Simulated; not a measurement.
**Simulated STM of honeycomb SnS, 3 layers, AB**

Aim: Tersoff-Hamann images and vacuum spectra of honeycomb SnS, 3 layers, AB.

Program: an electronic-structure code. Level of theory: plane-wave DFT, PBE-D3(BJ), built-in PAW, in the first sound run; inputs show where later runs differ. Results are calculated unless marked as measured.

**1. Set-up**

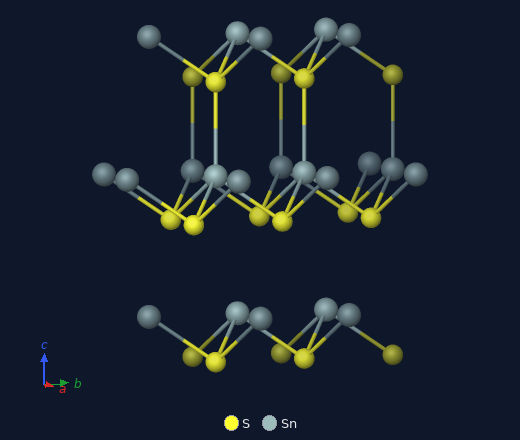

Start, viewed from the side, with the c axis up; sulfur yellow, tin teal. 1×2×1 cells are drawn. Some periodic images of atoms are drawn too.

The cell holds 6 atoms: 3 S and 3 Sn. Its edges and angles: a = 3.750 Å, b = 3.750 Å, c = 51.780 Å, α = 90.0°, β = 90.0°, γ = 120.0°. Vacuum lies along c.

**2. Relaxing the slab**

The starting cell is a guess, so the in-plane lattice and the atoms are relaxed first, with the slab cut off from its images along the normal.

input.yaml

```yaml
crystal:
  lattice:
    - [3.75, 0.0, 0.0]
    - [-1.875, 3.2475952642, 0.0]
    - [0.0, 0.0, 51.7800000017]
  atoms:
    - { symbol: S, position: [0.6666666667, 0.3333333333, 0.3997682503] }
    - { symbol: Sn, position: [0.3333333333, 0.6666666667, 0.4279644651] }
    - { symbol: S, position: [0.0, 0.0, 0.4859018926] }
    - { symbol: Sn, position: [0.6666666667, 0.3333333333, 0.5140981074] }
    - { symbol: S, position: [0.6666666667, 0.3333333333, 0.5720355349] }
    - { symbol: Sn, position: [0.3333333333, 0.6666666667, 0.6002317497] }
  periodic: [true, true, false]
kpoints:
  mp_grid: { grid: [9, 9, 1] }
hamiltonian:
  xc: pbe
  dispersion: d3bj
scf:
  occupations: { method: fermi_dirac, width: 0.05 }
  convergence: { dr2_threshold: 1.0e-09 }
relax:
  f_tol: 0.015
  max_steps: 90
  cell: {}
output:
  write_potential: true
  write_density: true
  volumetric_format: npy
```

Started as:

```sh
$ dft run input.yaml --threads 4 --pin off --max-ram 6144MiB --backend cpu --events-out ev --progress --plain --runs-dir out
```

Numbers of over 12 decimals in the logs are rounded to 6 here.

Log:

```text
Warning: relax.cell: scf.convergence.dr2_threshold = 1e-9 eV is looser than the 1.4445843017e-10 eV advised for a relaxation that steers and ends on the stress (1e-10 eV for each atom of the cell: 6, times the square of relax.cell.stress_2d_tol = 0.05 N/m over 20.4 Å (the atoms' height at the walk's start and 5 Å past either face), 2.453e-2 GPa, over a crystal's default 0.05). What an SCF threshold leaves in a stress goes as its square root, and in the free energy as the threshold itself, and one threshold admits the most on a small cell: [figures from the program's tests cut] Set scf.convergence.dr2_threshold to 1.4445843017e-10 eV or tighter. [rest of the remark cut]
Engine: dft, x86_64-unknown-linux-gnu
Pseudopotentials: kind: paw
Pseudopotential: S, paw, valence charge 6, recommended cutoff 420 eV (normal), S.paw
Pseudopotential: Sn, paw, valence charge 14, recommended cutoff 420 eV (normal), Sn.paw
Functional definition: PBE
  parameter kappa = 0.804
  parameter beta = 0.066725
  exchange = pbe_x(kappa = kappa, mu = beta*pi^2/3)
  correlation = pbe_c(beta = beta)
Crystal: 6 atoms, lattice volume = 630.602 Å³
Basis set: ecut = 420 eV, 12401 PW (Γ), exchange–correlation on 54×54×720 points (8 copies of the dense FFT grid, shifted against one another)
Bands: 36, of which v1, the nominal top of the filled ones, is band 30 counted from 1 (29 counted from 0)
Symmetry: 6 space group operations
Space group: P3m1 (ITA 156), of the structure as read, at distance tolerance 8.6e-5 Å
k-points: 12 of 81 (time reversal used)
Non-local potential: S, projectors of the file, l = 0: 2, l = 1: 2, l = 2: 2
Non-local potential: Sn, projectors of the file, l = 0: 2, l = 1: 2, l = 2: 2, l = 3: 2
PAW form: soft (Blöchl's): semilocal exchange-correlation on the pseudo side does not see the compensation charge
PAW one-centre angular grid: S, 110 points (default); XC on 64 Gauss nodes
PAW one-centre angular grid: Sn, 590 points (default); XC on 64 Gauss nodes
Initial density: superposition of atomic densities (neutral atoms: chi_scale 0, normalization atom), corrected by the library's trained network
Initial wavefunctions: pseudopotential atomic-orbital guess
Functional: x = pbe(κ = 0.804, μ = 0.219515), c = pbe(β = 0.066725)
SCF iter   1: F=—  HF=-20782.058704 eV  |F-HF|=—  |Δ(HF+E_count)|=         —  Δρ=1.96e-3  dr2=1.83e-1  ethr=1.77e-3  ⟨swp⟩=12.4  Hψ=2726  notcnv=0
preconditioner: auto → LDOS  [insulator: Δε(μ)=0.369 eV  Ē_g=8.010 eV  σ=0.050 eV  W_gap=0.95  n_scr=30 (ndim 8)  ℏωp=8.1 eV  f_vac=0.721  D(μ)=0.12/eV (n_scr^D=2)  ε∞_Penn≈2.0  β→1.0]
SCF iter   2: F=—  HF=-20782.064442 eV  |F-HF|=—  |Δ(HF+E_count)|=   5.74e-3  Δρ=2.69e-3  dr2=2.95e-1  ethr=3.05e-4  ⟨swp⟩=4.2  Hψ=1092  notcnv=0  defer=5
SCF iter   3: F=—  HF=-20782.024857 eV  |F-HF|=—  |Δ(HF+E_count)|=   3.96e-2  Δρ=4.54e-4  dr2=7.94e-3  ethr=3.05e-4  ⟨swp⟩=4.1  Hψ=840  notcnv=0  defer=5
SCF iter   4: F=—  HF=-20782.025087 eV  |F-HF|=—  |Δ(HF+E_count)|=   2.31e-4  Δρ=4.08e-4  dr2=9.14e-3  ethr=1.32e-5  ⟨swp⟩=3.4  Hψ=1004  notcnv=0  defer=4
SCF iter   5: F=—  HF=-20782.024037 eV  |F-HF|=—  |Δ(HF+E_count)|=   1.05e-3  Δρ=7.72e-5  dr2=3.74e-5  ethr=1.32e-5  ⟨swp⟩=2.0  Hψ=538  notcnv=0  defer=5
SCF iter   6: F=—  HF=-20782.024121 eV  |F-HF|=—  |Δ(HF+E_count)|=   8.34e-5  Δρ=3.41e-5  dr2=1.57e-5  ethr=6.23e-8  ⟨swp⟩=3.9  Hψ=1122  notcnv=0  defer=5
SCF iter   7: F=—  HF=-20782.024124 eV  |F-HF|=—  |Δ(HF+E_count)|=   2.94e-6  Δρ=9.75e-6  dr2=1.26e-6  ethr=2.61e-8  ⟨swp⟩=2.7  Hψ=812  notcnv=0  defer=5
SCF iter   8: F=—  HF=-20782.024146 eV  |F-HF|=—  |Δ(HF+E_count)|=   2.27e-5  Δρ=4.17e-6  dr2=4.10e-7  ethr=2.10e-9  ⟨swp⟩=3.0  Hψ=888  notcnv=0  defer=4
SCF iter   9: F=—  HF=-20782.024146 eV  |F-HF|=—  |Δ(HF+E_count)|=   4.87e-8  Δρ=1.64e-6  dr2=4.32e-8  ethr=6.83e-10  ⟨swp⟩=2.8  Hψ=646  notcnv=0  defer=4
SCF iter  10: F=—  HF=-20782.024146 eV  |F-HF|=—  |Δ(HF+E_count)|=   3.43e-8  Δρ=6.23e-7  dr2=3.81e-9  ethr=7.20e-11  ⟨swp⟩=3.2  Hψ=851  notcnv=0  defer=4
SCF iter  11: F=—  HF=-20782.024146 eV  |F-HF|=—  |Δ(HF+E_count)|=   7.30e-9  Δρ=2.14e-7  dr2=1.10e-9  ethr=1.67e-12  ⟨swp⟩=11.8  Hψ=3557  notcnv=0
SCF iter  12: F=-20782.024146 eV  HF=-20782.024146 eV  |F-HF|=4.44e-10  |Δ(HF+E_count)|=  7.82e-10  Δρ=8.64e-8  dr2=1.65e-10  ethr=1.67e-12  ⟨swp⟩=10.2  Hψ=2956  notcnv=0
SCF 1 converged in 12 iterations: F = -20782.024146 eV  dr2 = 1.65e-10
  greatest PAW one-centre occupation: 0.992 electrons in one spin orbital (limit 2), on the Sn atom at site 1 (counted from 0), in its partial waves of l = 2
relax step   1: F+E_penalty+E_count = -20782.02414639 eV  Δ(F+E_penalty+E_count) = +0.000e0 eV  max|allowed force component| = 4.837e-1 eV/Å  Δτ_max = 0.0000 Å  P = +0.287 N/m  Ω = 630.602 Å³  fix = [c, alpha, beta]  reactions: c +0.000 N/m  (12 SCF iters, accepted)
Crystal: 6 atoms, lattice volume = 631.418 Å³
Basis set: ecut = 420 eV, 12413 PW (Γ), exchange–correlation on 54×54×720 points (8 copies of the dense FFT grid, shifted against one another)
Initial density: handed on by an earlier stage of this run
Initial wavefunctions: those handed on with the density
iter 1 solved again at ethr=1.92e-4 eV; its pass at ethr=3.10e-3 eV (dr2=1.15e-1 eV) is discarded
SCF iter   1: F=—  HF=-20782.171443 eV  |F-HF|=—  |Δ(HF+E_count)|=         —  Δρ=3.81e-3  dr2=1.16e-1  ethr=1.92e-4  ⟨swp⟩=3.8  Hψ=3168  notcnv=0  defer=1
preconditioner: auto → LDOS  [insulator: Δε(μ)=0.133 eV  Ē_g=7.985 eV  σ=0.050 eV  W_gap=0.58  n_scr=30 (ndim 8)  ℏωp=8.1 eV  f_vac=0.717  D(μ)=1.40/eV (n_scr^D=10)  ε∞_Penn≈2.0  β→1.0]
SCF iter   2: F=—  HF=-20782.167480 eV  |F-HF|=—  |Δ(HF+E_count)|=   3.96e-3  Δρ=1.67e-3  dr2=3.88e-2  ethr=1.92e-4  ⟨swp⟩=4.4  Hψ=966  notcnv=0  defer=6
SCF iter   3: F=—  HF=-20782.159692 eV  |F-HF|=—  |Δ(HF+E_count)|=   7.79e-3  Δρ=7.33e-4  dr2=1.47e-2  ethr=6.47e-5  ⟨swp⟩=3.8  Hψ=1166  notcnv=0  defer=6
SCF iter   4: F=—  HF=-20782.157329 eV  |F-HF|=—  |Δ(HF+E_count)|=   2.36e-3  Δρ=2.54e-4  dr2=1.39e-3  ethr=2.45e-5  ⟨swp⟩=2.4  Hψ=609  notcnv=0  defer=5
SCF iter   5: F=—  HF=-20782.157021 eV  |F-HF|=—  |Δ(HF+E_count)|=   3.08e-4  Δρ=7.12e-5  dr2=9.22e-5  ethr=2.32e-6  ⟨swp⟩=3.1  Hψ=870  notcnv=0  defer=5
SCF iter   6: F=—  HF=-20782.157027 eV  |F-HF|=—  |Δ(HF+E_count)|=   5.46e-6  Δρ=2.93e-5  dr2=2.88e-5  ethr=1.54e-7  ⟨swp⟩=3.1  Hψ=863  notcnv=0  defer=5
SCF iter   7: F=—  HF=-20782.157027 eV  |F-HF|=—  |Δ(HF+E_count)|=   1.72e-7  Δρ=8.67e-6  dr2=1.40e-6  ethr=4.79e-8  ⟨swp⟩=2.2  Hψ=560  notcnv=0  defer=5
[...]
relax step   6: F+E_penalty+E_count = -20782.19212427 eV  Δ(F+E_penalty+E_count) = -5.484e-4 eV  max|allowed force component| = 1.442e-2 eV/Å  Δτ_max = 0.0443 Å  P = -0.170 N/m  Ω = 632.306 Å³  energy of the carried Pulay correction = -8.200e-5 eV  fix = [c, alpha, beta]  reactions: c -0.000 N/m  (10 SCF iters, accepted)
relax step   7: F+E_penalty+E_count = -20782.19225966 eV  Δ(F+E_penalty+E_count) = -1.354e-4 eV  max|allowed force component| = 9.688e-3 eV/Å  Δτ_max = 0.0139 Å  P = -0.179 N/m  Ω = 631.973 Å³  energy of the carried Pulay correction = -6.599e-5 eV  fix = [c, alpha, beta]  reactions: c -0.000 N/m  (9 SCF iters, accepted)
relax step   8: F+E_penalty+E_count = -20782.19251760 eV  Δ(F+E_penalty+E_count) = -2.579e-4 eV  max|allowed force component| = 7.856e-3 eV/Å  Δτ_max = 0.0206 Å  P = -0.158 N/m  Ω = 630.798 Å³  energy of the carried Pulay correction = -9.451e-6 eV  fix = [c, alpha, beta]  reactions: c -0.000 N/m  (9 SCF iters, accepted)
relax step   9: F+E_penalty+E_count = -20782.19272753 eV  Δ(F+E_penalty+E_count) = -2.099e-4 eV  max|allowed force component| = 1.412e-2 eV/Å  Δτ_max = 0.0120 Å  P = -0.103 N/m  Ω = 629.363 Å³  energy of the carried Pulay correction = +5.976e-5 eV  fix = [c, alpha, beta]  reactions: c -0.000 N/m  (8 SCF iters, accepted)
relax step  10: F+E_penalty+E_count = -20782.19281495 eV  Δ(F+E_penalty+E_count) = -8.742e-5 eV  max|allowed force component| = 3.639e-2 eV/Å  Δτ_max = 0.0154 Å  P = +0.047 N/m  Ω = 627.508 Å³  energy of the carried Pulay correction = +1.495e-4 eV  fix = [c, alpha, beta]  (9 SCF iters, rejected (line search))
relax step  11: F+E_penalty+E_count = -20782.19290212 eV  Δ(F+E_penalty+E_count) = -1.746e-4 eV  max|allowed force component| = 1.249e-2 eV/Å  Δτ_max = 0.0057 Å  P = +0.003 N/m  Ω = 627.498 Å³  energy of the carried Pulay correction = +1.499e-4 eV  fix = [c, alpha, beta]  reactions: c +0.000 N/m  (9 SCF iters, accepted)
Initial wavefunctions: pseudopotential atomic-orbital guess (no wavefunctions were taken with the density)
iter 1 solved again at ethr=1.17e-6 eV; its pass at ethr=3.10e-3 eV (dr2=7.04e-4 eV) is discarded
SCF iter   1: F=—  HF=-20782.192774 eV  |F-HF|=—  |Δ(HF+E_count)|=         —  Δρ=2.68e-6  dr2=1.95e-8  ethr=1.17e-6  ⟨swp⟩=4.5  Hψ=4209  notcnv=0
eigensolver tolerance schedule: the retry pair's looser diagonalisation over-reported the residual by 35995.50 of it (diagonalisation noise at an unbounded share of the residual, at the tolerance the schedule requests for it); recorded, not acted on — ethr = c·dr2/N_el stays at c = 1.0e-1
preconditioner: auto → LDOS  [insulator: Δε(μ)=0.264 eV  Ē_g=7.959 eV  σ=0.050 eV  W_gap=0.86  n_scr=30 (ndim 8)  ℏωp=8.1 eV  f_vac=0.707  D(μ)=0.54/eV (n_scr^D=6)  ε∞_Penn≈2.0  β→1.0]
SCF iter   2: F=—  HF=-20782.192752 eV  |F-HF|=—  |Δ(HF+E_count)|=   2.22e-5  Δρ=2.81e-6  dr2=5.63e-8  ethr=3.26e-11  ⟨swp⟩=6.1  Hψ=1934  notcnv=0
SCF iter   3: F=—  HF=-20782.192752 eV  |F-HF|=—  |Δ(HF+E_count)|=   1.76e-8  Δρ=1.19e-6  dr2=5.65e-9  ethr=3.26e-11  ⟨swp⟩=2.1  Hψ=799  notcnv=0
SCF iter   4: F=—  HF=-20782.192752 eV  |F-HF|=—  |Δ(HF+E_count)|=  5.06e-10  Δρ=7.04e-7  dr2=1.35e-8  ethr=9.42e-12  ⟨swp⟩=3.1  Hψ=904  notcnv=0
SCF iter   5: F=—  HF=-20782.192752 eV  |F-HF|=—  |Δ(HF+E_count)|=   1.14e-9  Δρ=3.55e-7  dr2=2.15e-9  ethr=9.42e-12  ⟨swp⟩=2.8  Hψ=704  notcnv=0
SCF iter   6: F=-20782.192752 eV  HF=-20782.192752 eV  |F-HF|=1.38e-10  |Δ(HF+E_count)|=  9.09e-11  Δρ=5.06e-8  dr2=6.16e-11  ethr=1.67e-12  ⟨swp⟩=13.2  Hψ=3945  notcnv=0
SCF 12 converged in 6 iterations: F = -20782.192752 eV  dr2 = 6.16e-11
relax step  12: F+E_penalty+E_count = -20782.19275170 eV  Δ(F+E_penalty+E_count) = +1.504e-4 eV  max|allowed force component| = 1.245e-2 eV/Å  Δτ_max = 0.0000 Å  P = +0.002 N/m  Ω = 627.498 Å³  fix = [c, alpha, beta]  reactions: c +0.000 N/m  stress off target by 2.49e-3 N/m on what of the cell is left free  SCF on the basis re-selected at this cell (its energy is not comparable with the rows above)  (6 SCF iters)
basis re-selected at this cell: Δ(F+E_penalty+E_count) = +1.504e-4 eV, ΔP = -0.001 N/m vs the last step (what re-selecting the basis moved, of the pressure what is left beyond the Pulay correction that the steps carried, after the strain that the cell walked since its last selection, with what the two solves' SCF thresholds leave and, on support functions, any second-order correction that the steps lacked; it is no m [...]
WARN: The output density's exchange-correlation potential varies sharply where the density is thin. Do not read a vacuum level from v_tot or v_xc, or from such a field of the output density. On a cell that repeats whose density bears no net charge and no dipole along the vacuum's axis use v_es (v_loc + v_h of the components); under efield.dipole_correction with no amplitude use v_es + v_field, which holds any externa [...]
SCF converged after 6 iterations
Free energy (F): -20782.192752 eV
Harris-Foulkes:  -20782.192752 eV  (|F-HF|=1.38e-10)
Internal energy: -20782.187062 eV  (E = F + TS)
E sigma→0 (E₀):  -20782.189907 eV
Entropy (-TS):   -0.005689 eV (-0.948 meV/atom)
Fermi energy:    -4.670812 eV
--- Per-component energies (eV) ---
  E_band       = -1106.295482
  E_kinetic    = 874.871502
  E_local      = -227473.000222  (includes V_loc(G=0)·N_el)
  E_nonlocal   = -11.157200
  E_hartree    = 113562.051200
  E_xc         = -1437.974655
  E_vxc        = -548.118531  (∫ρ·V_xc dr)
  E_paw        = -14205.141748  (= ΣΔE_a)
  E_vpaw       = -1072.994422  (= ΣTr[D̂ρ^β])
  E_aug_tail   = 0.000003  (compensation charges beyond the density's cutoff)
  E_ewald      = 107909.597952
  E_disp       = -1.433895  (pairwise vdW)
  E_smearing   = -0.005689  (= −TS)
  E_closure    = -0.000000  (closes the sum)
  Σ components = -20782.192752   (vs F -20782.192752, Δ=0.00e0)
--- Forces (eV/Å), atoms counted from 1 ---
  atom   1  S     -0.00000000    -0.00000000     0.01174788
  atom   2  Sn    -0.00000000    -0.00000000    -0.01244522
  atom   3  S      0.00000000     0.00000000     0.00831589
  atom   4  Sn    -0.00000000    -0.00000000    -0.00653989
  atom   5  S      0.00000000     0.00000000     0.00067725
  atom   6  Sn    -0.00000000    -0.00000000    -0.00175583
  max |Σ_I F_I| component: 9.79e-8 eV/Å
--- 2D stress c σ (N/m, compression-positive) ---
        0.002495      -0.000000       0.000000
       -0.000000       0.002495      -0.000000
        0.000000      -0.000000       0.000000
  P = ½ c Tr σ = 0.0025 N/m
--- Band table (eV; the first three rows and the last of 12) ---
  k-point 0: bands = [... 26 lower, -6.5731, -5.8110, -5.8110, -4.9378, -4.0865, -3.1609, -1.9082, -1.6417, ... 2 higher]
  k-point 1: bands = [... 26 lower, -6.5116, -6.3699, -5.9602, -4.8167, -3.6013, -2.7314, -1.9315, -1.6631, ... 2 higher]
  k-point 2: bands = [... 26 lower, -7.1588, -6.2991, -6.2444, -4.9349, -3.7064, -2.9379, -2.2817, -1.9930, ... 2 higher]
  k-point 11: bands = [... 26 lower, -7.3329, -7.2783, -6.5647, -5.8220, -4.4580, -3.6737, -2.9786, -2.7580, ... 2 higher]
  the weakly bound empty levels are not read free of the cell's end (no_gap_told)
--- Relaxed structure (11 steps of the walk, 10 accepted, 1 SCFs on fresh bases) ---
  F+E_penalty+E_count = -20782.19275170 eV   max|allowed force component| = 1.245e-2 eV/Å   (the final SCF, on the basis selected at the relaxed cell)
  cell:  # Å, volume = 627.4985 Å³
    - [3.740761, 0, 0]
    - [-1.870381, 3.239594, 0]
    - [0, 0, 51.7800000017]
  atoms:
    - { symbol: S, position: [0.666667, 0.333333, 0.395485] }
    - { symbol: Sn, position: [0.333333, 0.666667, 0.423593] }
    - { symbol: S, position: [-3.5130413271240295e-17, -2.1491942934574216e-17, 0.480838] }
    - { symbol: Sn, position: [0.666667, 0.333333, 0.509311] }
    - { symbol: S, position: [0.666667, 0.333333, 0.581177] }
    - { symbol: Sn, position: [0.333333, 0.666667, 0.609596] }
```

Run time: 2.1 min. Hardware: 4 threads of Intel Xeon Platinum 8259CL at 2.50GHz (Skylake/Cascade Lake), shared host; peak memory 1.1 GiB.

Step by step:

| step | energy less that of the first step (eV) | largest force component (eV/Å) | volume (Å³) |
| --- | --- | --- | --- |
| 1 | 0.0000 | 0.4837 | 630.60 |
| 2 | -0.1329 | 0.3555 | 631.42 |
| 3 | -0.1584 | 0.2306 | 632.42 |
| 4 | -0.1663 | 0.0406 | 632.24 |
| 5 | -0.1674 | 0.0273 | 632.39 |
| 6 | -0.1680 | 0.0144 | 632.31 |
| 7 | -0.1681 | 0.0097 | 631.97 |
| 8 | -0.1684 | 0.0079 | 630.80 |
| 9 | -0.1686 | 0.0141 | 629.36 |
| 10 | -0.1687 | 0.0364 | 627.51 |
| 11 | -0.1688 | 0.0125 | 627.50 |
| 12* | -0.1686 | 0.0124 | 627.50 |

Relaxation steps marked * repeat the geometry before them on a plane-wave basis chosen anew for their cell, so energy and pressure can jump there. Relaxation step 10 was tried and not accepted.

The run keeps the 6 symmetry operations that it works with, so distortions that break them were not tested.

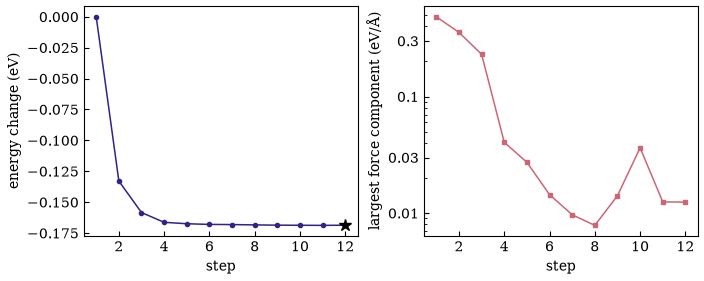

Energy and largest force along the relaxation. Stars mark steps on a basis chosen anew.

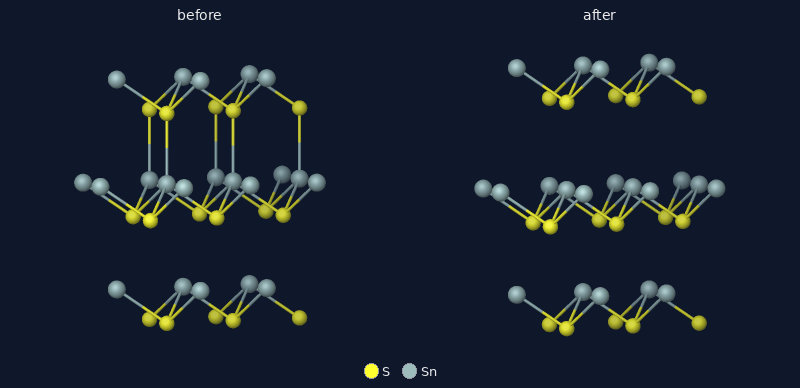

Before and after, at one scale.

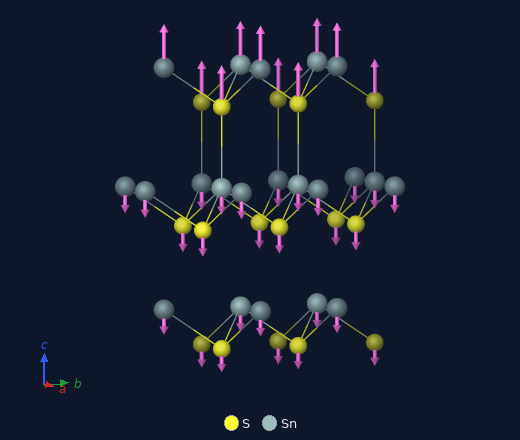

Displacements in the relaxation, exaggerated, measured against the changing cell; the longest in the cell stands for 0.48 Å. 1×2×1 cells are drawn. Some periodic images of atoms are drawn too.

| cell as run | before | after | change |
| --- | --- | --- | --- |
| a (Å) | 3.750 | 3.741 | -0.2 % |
| b (Å) | 3.750 | 3.741 | -0.2 % |

The atoms that moved most (Å, along periodic axes as changes of fractional coordinates times the final cell, across vacuum about the mean position):

| atom | dx | dy | dz | length |
| --- | --- | --- | --- | --- |
| Sn6 | 0.000 | 0.000 | 0.485 | 0.485 |
| S5 | 0.000 | 0.000 | 0.473 | 0.473 |
| S3 | 0.000 | 0.000 | -0.262 | 0.262 |
| Sn4 | 0.000 | 0.000 | -0.248 | 0.248 |
| Sn2 | 0.000 | 0.000 | -0.226 | 0.226 |
| S1 | 0.000 | 0.000 | -0.222 | 0.222 |

The relaxed structure:

```cif
data_structure
_symmetry_space_group_name_H-M 'P 1'
_symmetry_Int_Tables_number 1
_cell_length_a 3.7408
_cell_length_b 3.7408
_cell_length_c 51.7800
_cell_angle_alpha 90.000
_cell_angle_beta 90.000
_cell_angle_gamma 120.000
_cell_volume 627.50
loop_
_atom_site_label
_atom_site_type_symbol
_atom_site_fract_x
_atom_site_fract_y
_atom_site_fract_z
_atom_site_occupancy
S1 S 0.66667 0.33333 0.39548 1
Sn2 Sn 0.33333 0.66667 0.42359 1
S3 S 0.00000 0.00000 0.48084 1
Sn4 Sn 0.66667 0.33333 0.50931 1
S5 S 0.66667 0.33333 0.58118 1
Sn6 Sn 0.33333 0.66667 0.60960 1
```

This step gave:

```yaml
energy_at_zero_smearing: -20782.1899 eV
```

The lattice constant a goes from 3.750 to 3.741 Å.

[end of part 1 of 3]

[Logs are printed without paths, hosts, clocks, repeated set-up lines and the standing remarks that a program may print on its own settings, such as how far it seeks lower states.]

[Hosts, paths, dates, database ids (printed as entryN), source tags and the programs' standing remarks are cut or masked in the printed files.]
